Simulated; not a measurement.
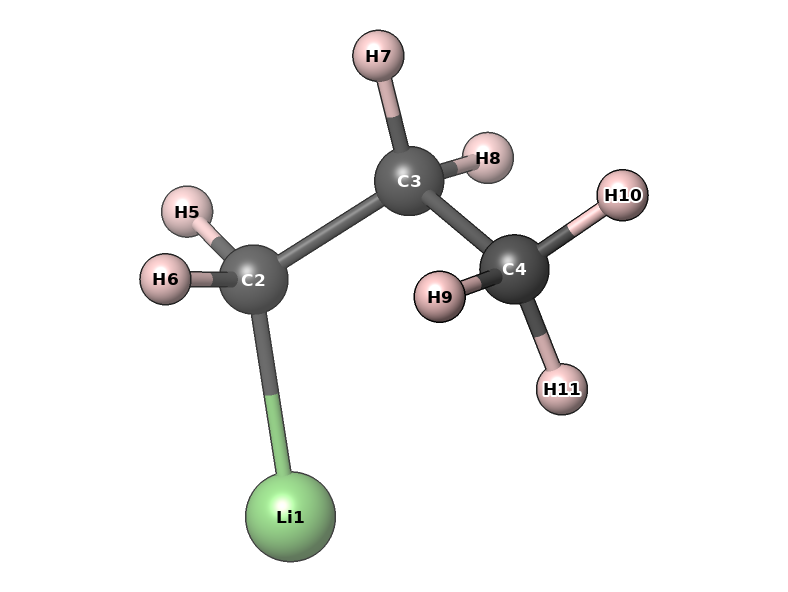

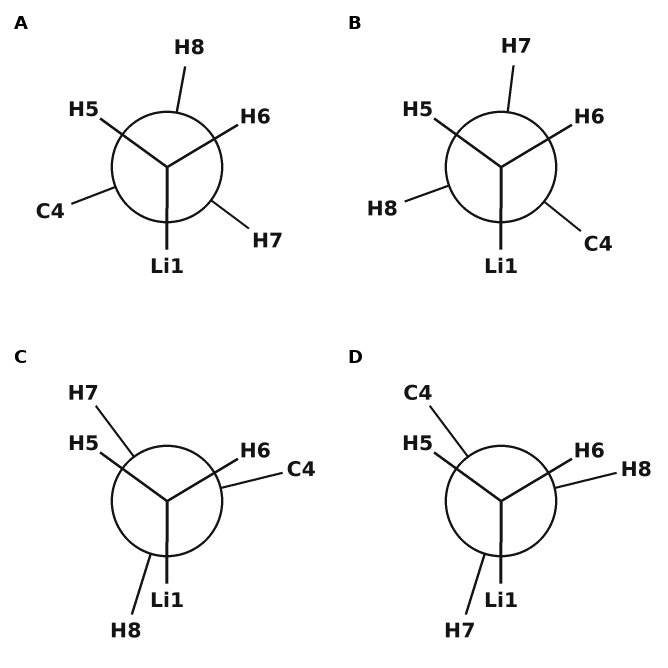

Depth is shown by fading: the farther an atom, the more it takes the colour of the background. Bonds that would overlap in a projection are set slightly apart. The computed structure is the end point of a PBE0-D4/def2-TZVP optimisation. No frequency run is at hand to confirm it as a minimum.

Question: Which Newman projection shows the view along C2–C3, with C2 in front?

Answer: B. The torsion angle Li1–C2–C3–C4 is −51°, synclinal (gauche).

The PBE0-D4/def2-TZVP run behind this (11 atoms in its input) took 13 s of wall time on 2 threads of AMD EPYC 7B13. The host was shared, and the program was a development build.
